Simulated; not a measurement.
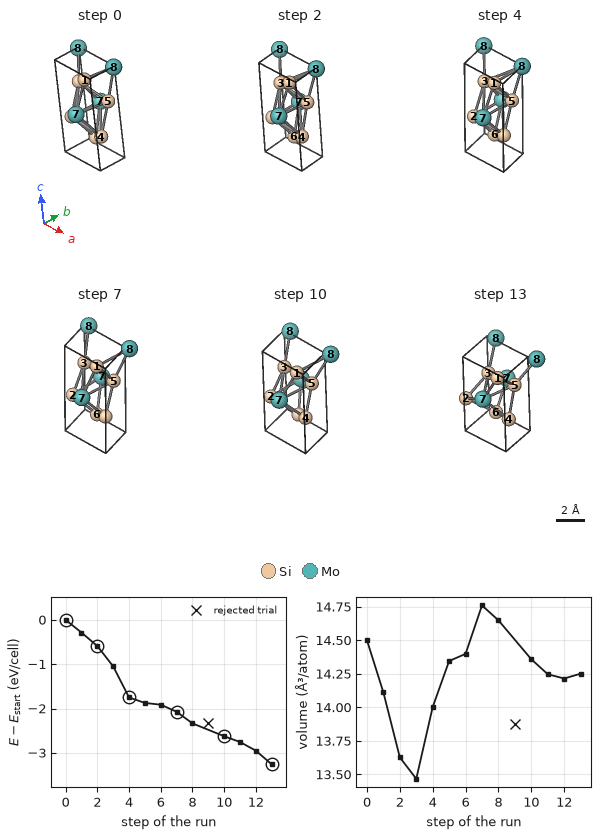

Frames of a relaxation of solid Si$_{3}$Mo (a generated structure, set up in P1) (coarse preliminary run), marked on the history of the run. Style: ball-and-stick. Shown: the cell of the calculation, reduced to other axes, slightly off an axis. Lengths and directions refer to the drawn axes.

Theory: DFT PBE, scalar-relativistic, plane waves, PAW. Settings: plane-wave cutoff 420 eV; k-point mesh 6 × 6 × 6; occupations gaussian; smearing width 0.2 eV; no spin polarisation; cell and atoms relaxed; force threshold 0.025 eV/Å; at most 60 steps.

> What happens along the run?

The run was cut off at its time limit before the relaxation converged, so the last structure is only a point on the way. The largest move relative to the cell is that of Mo8, 0.78 Å roughly along [2 1 0]. By element the largest moves are Mo 0.78 Å, Si 0.76 Å. The drawn cell changes as follows: a 4.301 → 4.939 Å (+14.8 %), b 4.352 → 4.635 Å (+6.5 %), c 7.446 → 5.865 Å (−21.2 %), α 104.6° → 94.9°, β 90.5° → 88.7°, γ 119.5° → 121.5°; the volume changes by −1.7 %. Near-neighbour distances that change, for instance: Si1–Si2 4.343 → 3.092 Å, Mo7–Mo8 4.154 → 3.034 Å, Si3–Mo8 2.952 → 4.050 Å, Si1–Si2 (another image) 4.137 → 3.088 Å. Near contacts open: Si1–Mo8 (2.66 → 3.56 Å), Si2–Mo7 (2.65 → 3.66 Å), Si5–Mo7 (2.67 → 3.60 Å), Si6–Mo8 (2.63 → 3.60 Å). Bond angles that change, for instance: Si4–Si1–Mo7 174.5° → 119.8°, Si3–Si2–Mo8 174.6° → 120.8°, Si3–Si5–Mo8 69.4° → 110.5°. The space group stays P1 (No. 1). After 12 accepted moves (13 points after the start) the energy has fallen by 3.260 eV per cell of the calculation. Largest force component: 0.57 eV/Å at the start, 1.1 eV/Å at the end. The pressure goes from −2.09 to 0.65 GPa. The line search rejected the trial step at point 9 of the run, counted from 0. Cost: 9.8 min on 1 thread of Intel(R) Xeon(R) Processor @ 2.70GHz (shared host), peak memory 0.62 GiB. From step 0 to 2: Si5 moves most (0.15 Å), volume −6.0 %, energy −0.590 eV per cell of the calculation. From step 2 to 4: Mo7 moves most (0.08 Å), volume +2.8 %, energy −1.160 eV per cell of the calculation. From step 4 to 7: Mo8 moves most (0.42 Å), volume +5.4 %, energy −0.323 eV per cell of the calculation. From step 7 to 10: Si atoms move most (0.20 Å), volume −2.7 %, energy −0.553 eV per cell of the calculation. From step 10 to 13: Si atoms move most (0.42 Å), volume −0.8 %, energy −0.634 eV per cell of the calculation.

```json
{"step": "0", "E − E(0), meV/atom": "0.00", "largest force component, eV/Å": "0.5718", "pressure, GPa": "-2.09", "volume, Å³/atom": "14.500", "note": ""}
{"step": "1", "E − E(0), meV/atom": "-35.69", "largest force component, eV/Å": "0.3058", "pressure, GPa": "0.64", "volume, Å³/atom": "14.111", "note": ""}
{"step": "2", "E − E(0), meV/atom": "-73.76", "largest force component, eV/Å": "0.5153", "pressure, GPa": "6.17", "volume, Å³/atom": "13.627", "note": ""}
{"step": "3", "E − E(0), meV/atom": "-131.02", "largest force component, eV/Å": "0.9278", "pressure, GPa": "9.58", "volume, Å³/atom": "13.468", "note": ""}
{"step": "4", "E − E(0), meV/atom": "-218.72", "largest force component, eV/Å": "0.3144", "pressure, GPa": "3.06", "volume, Å³/atom": "14.003", "note": ""}
{"step": "5", "E − E(0), meV/atom": "-234.29", "largest force component, eV/Å": "0.1277", "pressure, GPa": "0.05", "volume, Å³/atom": "14.346", "note": ""}
{"step": "6", "E − E(0), meV/atom": "-239.21", "largest force component, eV/Å": "0.2041", "pressure, GPa": "0.32", "volume, Å³/atom": "14.399", "note": ""}
{"step": "7", "E − E(0), meV/atom": "-259.12", "largest force component, eV/Å": "0.6141", "pressure, GPa": "-3.12", "volume, Å³/atom": "14.760", "note": ""}
{"step": "8", "E − E(0), meV/atom": "-291.85", "largest force component, eV/Å": "0.6804", "pressure, GPa": "-2.31", "volume, Å³/atom": "14.649", "note": ""}
{"step": "9", "E − E(0), meV/atom": "-290.38", "largest force component, eV/Å": "1.0497", "pressure, GPa": "6.38", "volume, Å³/atom": "13.878", "note": "rejected"}
{"step": "10", "E − E(0), meV/atom": "-328.19", "largest force component, eV/Å": "0.2277", "pressure, GPa": "-0.98", "volume, Å³/atom": "14.359", "note": ""}
{"step": "11", "E − E(0), meV/atom": "-344.40", "largest force component, eV/Å": "0.2999", "pressure, GPa": "0.14", "volume, Å³/atom": "14.247", "note": ""}
{"step": "12", "E − E(0), meV/atom": "-368.88", "largest force component, eV/Å": "0.6487", "pressure, GPa": "0.83", "volume, Å³/atom": "14.215", "note": ""}
{"step": "13", "E − E(0), meV/atom": "-407.48", "largest force component, eV/Å": "1.1104", "pressure, GPa": "0.65", "volume, Å³/atom": "14.251", "note": ""}
```
